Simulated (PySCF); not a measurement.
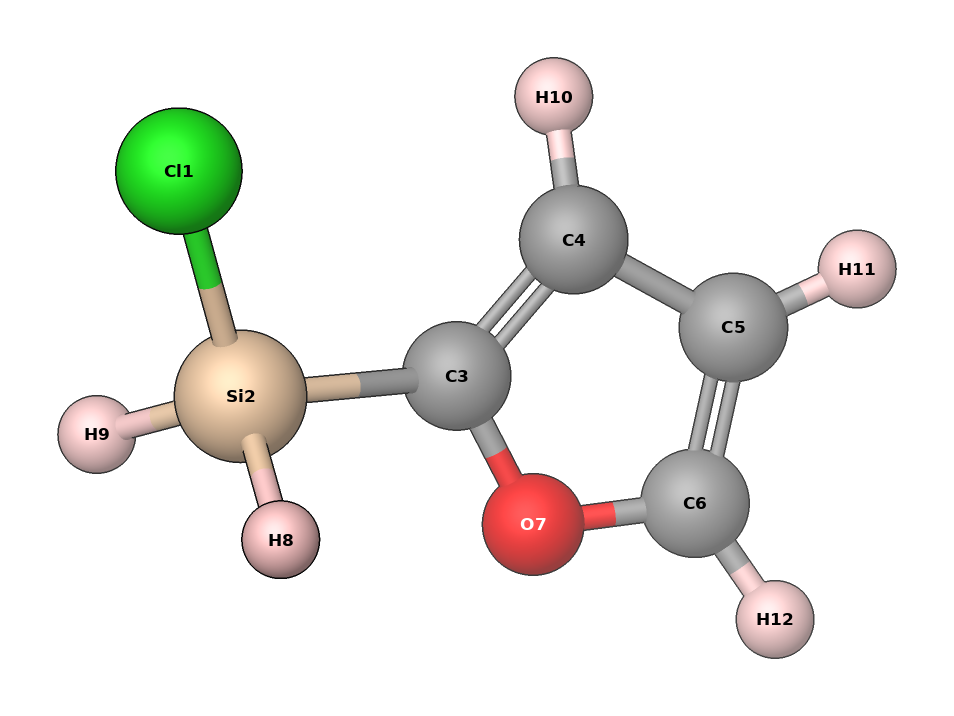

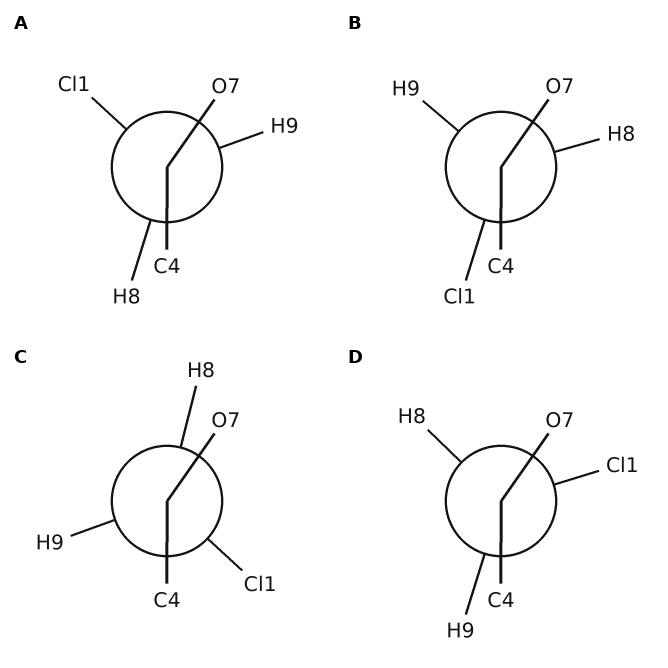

Depth is shown by fading: the farther an atom, the more it takes the colour of the background. Bonds that would overlap in a projection are set slightly apart. Geometry: a frame of a GFN2-xTB molecular-dynamics simulation, not a minimum.

Question: Which Newman projection shows the view along C3–Si2, with C3 in front?

Answer: B. The torsion angle O7–C3–Si2–Cl1 is 158°, antiperiplanar (anti).

The PBE0/pcSseg-1 NMR shielding run behind this (12 atoms in its input) took 39 s (wall time) on one thread (processor not recorded).
